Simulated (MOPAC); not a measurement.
# PM6 run of C4H6F2 (SMILES FC1CC(F)C1)

Aim: the vertical ionisation energy of C4H6F2 at PM6, from 2 runs. 

The results are computed with MOPAC 23.2.5.

1 further run of the same task is left out (it didn't finish).

## (1) The structure to begin with

C4H6F2: 12 atoms, total charge 0, spin state singlet. As SMILES, `FC1CC(F)C1`. Geometry: optimised at PM6.

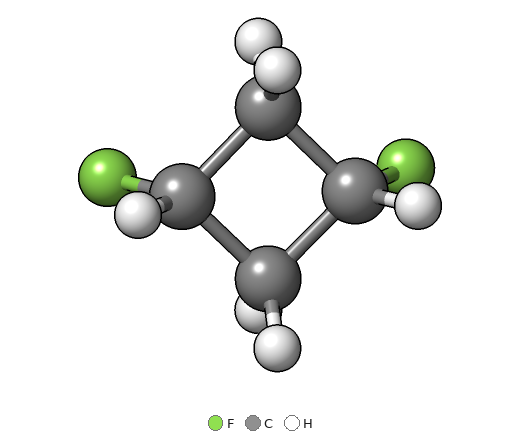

The structure, seen from a chosen angle (fluorine green, carbon grey, hydrogen white).

## (2) The harmonic vibrations at PM6

Contents of c4h6f2.mop:

```
PM6 CHARGE=0 THERMO FORCE AUX(PRECISION=6) T=10M THREADS=1
C4H6F2, PM6

F -1.829475 1 0.869496 1 0.648868 1
C -0.990891 1 0.409723 1 -0.321515 1
C 0.438820 1 0.992466 1 -0.203783 1
C 0.984174 1 -0.439606 1 0.018210 1
F 1.577271 1 -0.595554 1 1.234832 1
C -0.453845 1 -1.012075 1 -0.025533 1
H -1.505571 1 0.553216 1 -1.285463 1
H 0.810515 1 1.498150 1 -1.100642 1
H 0.590771 1 1.683085 1 0.639261 1
H 1.691669 1 -0.821694 1 -0.735541 1
H -0.636590 1 -1.751591 1 -0.811640 1
H -0.806452 1 -1.454468 1 0.918247 1
```

Started as:

```sh
$ mopac c4h6f2.mop
```

c4h6f2.out:

```text
MOPAC v23.2.5
PM6 CALCULATION RESULTS

 *  PM6        - The PM6 Hamiltonian to be used
 *
 *
 *
 *                 CHARGE ON SYSTEM = 0
 *
 *
 *
 *  FORCE      - FORCE CALCULATION SPECIFIED
 *  THREADS=1  - MULTI-THREADING NOT USED
 *  AUX        - OUTPUT AUXILIARY INFORMATION
 *  THERMO     - THERMODYNAMIC QUANTITIES TO BE CALCULATED
PM6 CHARGE=0 THERMO FORCE AUX(PRECISION=6) T=10M THREADS=1
 C4H6F2, PM6

   ATOM   CHEMICAL          X               Y               Z
  NUMBER   SYMBOL      (ANGSTROMS)     (ANGSTROMS)     (ANGSTROMS)

     1       F         -1.82947500  *   0.86949600  *   0.64886800  *
     2       C         -0.99089100  *   0.40972300  *  -0.32151500  *
     3       C          0.43882000  *   0.99246600  *  -0.20378300  *
[... 8 lines of this table left out ...]
    12       H         -0.80645200  *  -1.45446800  *   0.91824700  *

          CARTESIAN COORDINATES

    NO.       ATOM           X           Y           Z

     1         F         -1.8295      0.8695      0.6489
     2         C         -0.9909      0.4097     -0.3215
     3         C          0.4388      0.9925     -0.2038
[... 8 lines of this table left out ...]
    12         H         -0.8065     -1.4545      0.9182

           Empirical Formula: C4 H6 F2  =    12 atoms

      MOLECULAR POINT GROUP   :   C2v

      RHF CALCULATION, NO. OF DOUBLY OCCUPIED LEVELS = 18

          HEAT OF FORMATION =    -100.665014 KCALS/MOLE

          CARTESIAN COORDINATE DERIVATIVES

   NUMBER  ATOM         X            Y            Z

     1       F      0.000103     0.001456    -0.004704
     2       C      0.000684     0.001669     0.001253
     3       C      0.001474     0.001252     0.000843
[... 8 lines of this table left out ...]
    12       H     -0.000019    -0.002483    -0.001089

 DIPOLE           X         Y         Z       TOTAL
 POINT-CHG.     2.368    -1.071    -1.297     2.905
 HYBRID        -0.347     0.157     0.190     0.426
 SUM            2.021    -0.914    -1.107     2.479

          GRADIENT NORM =   0.01182

          MOLECULAR WEIGHT =   92.09

          ROTATIONAL CONSTANTS IN CM(-1)

          A =    0.22685657   B =    0.08370038   C =    0.08022971

           PRINCIPAL MOMENTS OF INERTIA IN UNITS OF 10**(-40)*GRAM-CM**2

          A =      123.3941   B =      334.4400   C =      348.9075

          ORIENTATION OF MOLECULE IN FORCE CALCULATION

    NO.       ATOM         X         Y         Z

     1          F      -1.6242   -0.7316   -0.8859
     2          C      -0.2618   -0.7316   -0.8859
     3          C       0.3377    0.6960   -0.8859
[... 8 lines of this table left out ...]
    12          H      -0.4022   -1.1467    1.3173

    FIRST DERIVATIVES WILL BE USED IN THE CALCULATION OF SECOND DERIVATIVES

          ESTIMATED TIME TO COMPLETE CALCULATION =        0.56 SECONDS

    FOR POINT-GROUP C2v  THERE ARE   4 UNIQUE SYMMETRY FUNCTIONS.

 STEP:   1 TIME =     0.01 SECS, INTEGRAL =      0.01 TIME LEFT:    599.98
 STEP:   2 TIME =     0.01 SECS, INTEGRAL =      0.02 TIME LEFT:    599.98
 STEP:   3 TIME =     0.02 SECS, INTEGRAL =      0.03 TIME LEFT:    599.96
 STEP:   4 TIME =     0.01 SECS, INTEGRAL =      0.04 TIME LEFT:    599.95
 STEP:   5 TIME =     0.01 SECS, INTEGRAL =      0.05 TIME LEFT:    599.95
 STEP:   6 TIME =     0.02 SECS, INTEGRAL =      0.06 TIME LEFT:    599.93
 STEP:   7 TIME =     0.02 SECS, INTEGRAL =      0.08 TIME LEFT:    599.91
 STEP:   8 TIME =     0.01 SECS, INTEGRAL =      0.09 TIME LEFT:    599.91
 STEP:   9 TIME =     0.02 SECS, INTEGRAL =      0.10 TIME LEFT:    599.89
 STEP:  10                       INTEGRAL =      0.10 TIME LEFT:    599.89
 STEP:  11                       INTEGRAL =      0.10 TIME LEFT:    599.89
 STEP:  12                       INTEGRAL =      0.10 TIME LEFT:    599.89
 STEP:  13                       INTEGRAL =      0.10 TIME LEFT:    599.89
 STEP:  14                       INTEGRAL =      0.10 TIME LEFT:    599.89
 STEP:  15                       INTEGRAL =      0.10 TIME LEFT:    599.89
 STEP:  16                       INTEGRAL =      0.10 TIME LEFT:    599.89
 STEP:  17                       INTEGRAL =      0.10 TIME LEFT:    599.89
 STEP:  18                       INTEGRAL =      0.10 TIME LEFT:    599.89
 STEP:  19 TIME =     0.01 SECS, INTEGRAL =      0.11 TIME LEFT:    599.88
 STEP:  20 TIME =     0.01 SECS, INTEGRAL =      0.12 TIME LEFT:    599.88
 STEP:  21 TIME =     0.01 SECS, INTEGRAL =      0.12 TIME LEFT:    599.87
 STEP:  22 TIME =     0.01 SECS, INTEGRAL =      0.13 TIME LEFT:    599.86
 STEP:  23 TIME =     0.01 SECS, INTEGRAL =      0.14 TIME LEFT:    599.85
 STEP:  24 TIME =     0.00 SECS, INTEGRAL =      0.14 TIME LEFT:    599.85
 STEP:  25 TIME =     0.00 SECS, INTEGRAL =      0.14 TIME LEFT:    599.85
 STEP:  26 TIME =     0.01 SECS, INTEGRAL =      0.15 TIME LEFT:    599.84
 STEP:  27 TIME =     0.01 SECS, INTEGRAL =      0.16 TIME LEFT:    599.84
 STEP:  28                       INTEGRAL =      0.16 TIME LEFT:    599.84
 STEP:  29                       INTEGRAL =      0.16 TIME LEFT:    599.84
 STEP:  30                       INTEGRAL =      0.16 TIME LEFT:    599.84
 STEP:  31                       INTEGRAL =      0.16 TIME LEFT:    599.84
 STEP:  32                       INTEGRAL =      0.16 TIME LEFT:    599.84
 STEP:  33                       INTEGRAL =      0.16 TIME LEFT:    599.84
 STEP:  34                       INTEGRAL =      0.16 TIME LEFT:    599.84
 STEP:  35                       INTEGRAL =      0.16 TIME LEFT:    599.84
 STEP:  36                       INTEGRAL =      0.16 TIME LEFT:    599.84

(To convert to Hartree/Bohr^2, multiply by (10^(-21) x N x a0^2)/(4.184 x 627.51) =  0.0642)

[... 20 lines left out ...]
          HEAT OF FORMATION =    -100.665014 KCALS/MOLE
[... 45 lines left out ...]
           MASS-WEIGHTED COORDINATE ANALYSIS (NORMAL COORDINATES)
[... 45 lines left out ...]
 TRANSITION DIPOLE   0.2632         C  2 -- C  3          +9.8% (318.6%)      0.0%
[... 7 lines left out ...]
 TRANSITION DIPOLE   0.2837         C  3 -- H  9          +9.9% (118.6%)     16.8%
[... 7 lines left out ...]
 TRANSITION DIPOLE   0.0000         C  2 -- C  4          +9.3% (105.4%)      0.0%
[... 7 lines left out ...]
 TRANSITION DIPOLE   0.1954         C  2 -- C  3          +9.5% ( 90.8%)      0.3%
[... 7 lines left out ...]
 TRANSITION DIPOLE   0.4145         C  3 -- C  4          +9.7% (113.1%)      0.4%
[... 7 lines left out ...]
 TRANSITION DIPOLE   0.1472         C  3 -- C  6          +9.6% ( 88.8%)    100.0%
[... 7 lines left out ...]
 TRANSITION DIPOLE   0.0563         C  3 -- H  9         +14.7% ( 64.9%)      6.8%
[... 7 lines left out ...]
 TRANSITION DIPOLE   0.1658         C  6 -- H 11         +13.6% ( 54.9%)      0.0%
[... 7 lines left out ...]
 TRANSITION DIPOLE   0.3859         C  6 -- H 11         +10.3% ( 59.6%)     57.7%
[... 7 lines left out ...]
 TRANSITION DIPOLE   0.0000         C  3 -- H  8         +25.5% ( 55.3%)      0.0%
[... 7 lines left out ...]
 TRANSITION DIPOLE   0.0000         C  2 -- C  6         +11.1% ( 64.2%)     99.9%
[... 7 lines left out ...]
 TRANSITION DIPOLE   0.4722         C  4 -- C  6          +9.6% ( 48.4%)     44.5%
[... 7 lines left out ...]
 TRANSITION DIPOLE   0.1311         C  3 -- H  9         +11.8% ( 52.6%)      0.0%
[... 7 lines left out ...]
 TRANSITION DIPOLE   0.0000         C  4 -- H 10         +33.5% ( 63.9%)      0.0%
[... 7 lines left out ...]
 TRANSITION DIPOLE   1.1122         C  4 -- C  6         +10.6% ( 59.0%)     36.7%
[... 7 lines left out ...]
 TRANSITION DIPOLE   0.5911         C  4 -- H 10         +12.3% ( 56.9%)      0.0%
[... 7 lines left out ...]
 TRANSITION DIPOLE   0.0568         C  2 -- H  7         +24.6% ( 55.8%)     12.6%
[... 7 lines left out ...]
 TRANSITION DIPOLE   0.1828         C  2 -- H  7         +33.2% ( 60.9%)      0.1%
[... 7 lines left out ...]
 TRANSITION DIPOLE   0.5061         C  3 -- H  8         +15.3% ( 50.5%)      0.0%
[... 5 lines left out ...]
 VIBRATION         20    5A2          ATOM PAIR      ENERGY CONTRIBUTION    RADIAL
 FREQUENCY          1241.37         C  3 -- H  9         +15.4% ( 46.0%)      0.0%
 TRANSITION DIPOLE   0.0000         C  6 -- H 12         +15.4% ( 46.0%)      0.0%
 TRAVEL (Ang.)       0.3951         C  6 -- H 11         +14.9% ( 45.2%)      0.0%
 REDUCED MASS        0.3479         C  3 -- H  8         +14.9% ( 45.2%)      0.0%
 EFFECTIVE MASS      2.8787
 FORCE CONSTANT      0.3159

 VIBRATION         21    5B1          ATOM PAIR      ENERGY CONTRIBUTION    RADIAL
 FREQUENCY          1276.64         C  6 -- H 12         +23.2% ( 45.2%)      1.2%
 TRANSITION DIPOLE   0.7937         C  3 -- H  9         +23.2% ( 45.2%)      1.3%
 TRAVEL (Ang.)       0.4638         C  6 -- H 11         +19.4% ( 41.4%)      2.5%
 REDUCED MASS        0.2455         C  3 -- H  8         +19.4% ( 41.4%)      2.4%
 EFFECTIVE MASS      1.5434
 FORCE CONSTANT      0.2358

 VIBRATION         22    7A1          ATOM PAIR      ENERGY CONTRIBUTION    RADIAL
 FREQUENCY          1289.93         C  6 -- H 12         +18.2% ( 44.7%)      3.1%
 TRANSITION DIPOLE   0.0373         C  3 -- H  9         +18.2% ( 44.7%)      3.1%
 TRAVEL (Ang.)       0.4282         C  3 -- H  8         +17.5% ( 43.8%)      2.7%
 REDUCED MASS        0.2851         C  6 -- H 11         +17.5% ( 43.8%)      2.7%
 EFFECTIVE MASS      2.4036
 FORCE CONSTANT      0.2794

 VIBRATION         23    6B2          ATOM PAIR      ENERGY CONTRIBUTION    RADIAL
 FREQUENCY          1302.73         C  2 -- C  4         +12.7% ( 58.9%)      0.0%
 TRANSITION DIPOLE   1.6677         F  1 -- C  2         +10.7% ( 54.1%)     96.4%
 TRAVEL (Ang.)       0.1674         C  4 -- F  5         +10.7% ( 54.1%)     96.4%
 REDUCED MASS        1.8469         C  2 -- H  7          +9.9% ( 52.1%)      0.1%
 EFFECTIVE MASS      9.3795
 FORCE CONSTANT      1.8467

 VIBRATION         24    8A1          ATOM PAIR      ENERGY CONTRIBUTION    RADIAL
 FREQUENCY          1365.46         C  2 -- C  4         +17.1% ( 72.8%)    100.0%
 TRANSITION DIPOLE   1.4262         C  4 -- F  5         +10.7% ( 57.7%)     92.7%
 TRAVEL (Ang.)       0.1271         F  1 -- C  2         +10.7% ( 57.7%)     92.7%
 REDUCED MASS        3.0551         C  4 -- H 10          +9.7% ( 54.9%)      0.0%
 EFFECTIVE MASS     11.2735
 FORCE CONSTANT      3.3561

 VIBRATION         25    9A1          ATOM PAIR      ENERGY CONTRIBUTION    RADIAL
 FREQUENCY          2682.22         C  2 -- H  7         +18.8% ( 44.9%)    100.0%
 TRANSITION DIPOLE   0.5530         C  4 -- H 10         +18.8% ( 44.9%)    100.0%
 TRAVEL (Ang.)       0.3875         C  6 -- H 12         +17.3% ( 43.0%)     98.5%
 REDUCED MASS        0.1674         C  3 -- H  9         +17.3% ( 43.0%)     98.5%
 EFFECTIVE MASS      1.4157         C  3 -- H  8         +12.4% ( 36.4%)     97.3%
 FORCE CONSTANT      0.7095         C  6 -- H 11         +12.4% ( 36.4%)     97.3%

 VIBRATION         26    6B1          ATOM PAIR      ENERGY CONTRIBUTION    RADIAL
 FREQUENCY          2690.01         C  6 -- H 12         +28.2% ( 55.2%)     98.6%
 TRANSITION DIPOLE   0.1611         C  3 -- H  9         +28.2% ( 55.2%)     98.6%
 TRAVEL (Ang.)       0.3117         C  3 -- H  8         +20.3% ( 46.9%)     97.1%
 REDUCED MASS        0.2581         C  6 -- H 11         +20.3% ( 46.9%)     97.1%
 EFFECTIVE MASS      1.4615
 FORCE CONSTANT      1.1003

 VIBRATION         27    7B2          ATOM PAIR      ENERGY CONTRIBUTION    RADIAL
 FREQUENCY          2695.56         C  2 -- H  7         +48.3% ( 70.7%)    100.0%
 TRANSITION DIPOLE   0.4142         C  4 -- H 10         +48.3% ( 70.7%)    100.0%
 TRAVEL (Ang.)       0.2316         C  2 -- C  4          +0.8% (  9.0%)      0.0%
 REDUCED MASS        0.4662         C  2 -- C  3          +0.4% (  6.6%)     17.2%
 EFFECTIVE MASS      1.3515
 FORCE CONSTANT      1.9960

 VIBRATION         28   10A1          ATOM PAIR      ENERGY CONTRIBUTION    RADIAL
 FREQUENCY          2707.41         C  4 -- H 10         +28.5% ( 54.6%)    100.0%
 TRANSITION DIPOLE   1.0260         C  2 -- H  7         +28.5% ( 54.6%)    100.0%
 TRAVEL (Ang.)       0.3449         C  3 -- H  9         +11.1% ( 34.0%)     98.7%
 REDUCED MASS        0.2094         C  6 -- H 12         +11.1% ( 34.0%)     98.7%
 EFFECTIVE MASS      1.4320
 FORCE CONSTANT      0.9044

 VIBRATION         29    7B1          ATOM PAIR      ENERGY CONTRIBUTION    RADIAL
 FREQUENCY          2764.74         C  6 -- H 11         +28.9% ( 53.2%)     97.5%
 TRANSITION DIPOLE   0.9622         C  3 -- H  8         +28.9% ( 53.2%)     97.5%
 TRAVEL (Ang.)       0.3138         C  6 -- H 12         +20.2% ( 44.5%)     94.9%
 REDUCED MASS        0.2477         C  3 -- H  9         +20.2% ( 44.5%)     94.9%
 EFFECTIVE MASS      1.2406
 FORCE CONSTANT      1.1157

 VIBRATION         30   11A1          ATOM PAIR      ENERGY CONTRIBUTION    RADIAL
 FREQUENCY          2769.84         C  3 -- H  8         +28.4% ( 52.8%)     97.1%
 TRANSITION DIPOLE   0.0156         C  6 -- H 11         +28.4% ( 52.8%)     97.1%
 TRAVEL (Ang.)       0.3139         C  6 -- H 12         +20.5% ( 44.9%)     94.6%
 REDUCED MASS        0.2470         C  3 -- H  9         +20.5% ( 44.9%)     94.7%
 EFFECTIVE MASS      1.2818
 FORCE CONSTANT      1.1165

      SYMMETRY NUMBER FOR POINT-GROUP C2v =  2

          SYSTEM IS A GROUND STATE

 C4H6F2, PM6

          MOLECULE IS NOT LINEAR

          THERE ARE 30 GENUINE VIBRATIONS IN THIS SYSTEM
          THIS THERMODYNAMICS CALCULATION IS LIMITED TO
          MOLECULES WHICH HAVE NO INTERNAL ROTATIONS

                    CALCULATED THERMODYNAMIC PROPERTIES
                                          *
   TEMP. (K)   PARTITION FUNCTION   H.O.F.    ENTHALPY  HEAT CAPACITY ENTROPY
                                   KCAL/MOL   CAL/MOLE    CAL/K/MOL  CAL/K/MOL

 298.00  VIB.     0.6031D+01                  1626.4600    13.7372     9.0287
         ROT.     0.6768D+05                   888.2803     2.9808    25.0836
         INT.     0.4082D+06                  2514.7403    16.7180    34.1124
[... 127 lines of this table left out ...]
         TOT.                      -98.090    6570.5077    28.7380    80.9637

   *: NOTE: HEATS OF FORMATION ARE RELATIVE TO THE
            ELEMENTS IN THEIR STANDARD STATE AT 298K
              (=  Standard Enthalpy of Formation).

            Hvib:  Zero-point energy is not included.
                   frequencies of less than zero cm-1 are not included.
            Hrot = (3/2)RT
            Htra = (3/2)RT + pV = (5/2)RT

            Heat capacity is Cp, not Cv

           FORCE CONSTANT IN CARTESIAN COORDINATES (Millidynes/A)

    ATOM   CHEMICAL       X               Y               Z
   NUMBER   SYMBOL  FORCE CONSTANT  FORCE CONSTANT  FORCE CONSTANT

      1       F        6.884901        0.655559        0.672987
      2       C        8.667099        6.578168        7.005349
      3       C        6.291115        7.237780        6.855445
[... 8 lines of this table left out ...]
     12       H        2.163032        0.735012        2.553286

 *                    *
 * JOB ENDED NORMALLY *
 *                    *

 TOTAL JOB TIME:             0.23 SECONDS

 == MOPAC DONE ==
```

Run time: 0.26 s. Hardware: 1 thread of AMD EPYC 7R43 (Zen 3), shared host.

[end of part 1 of 2]
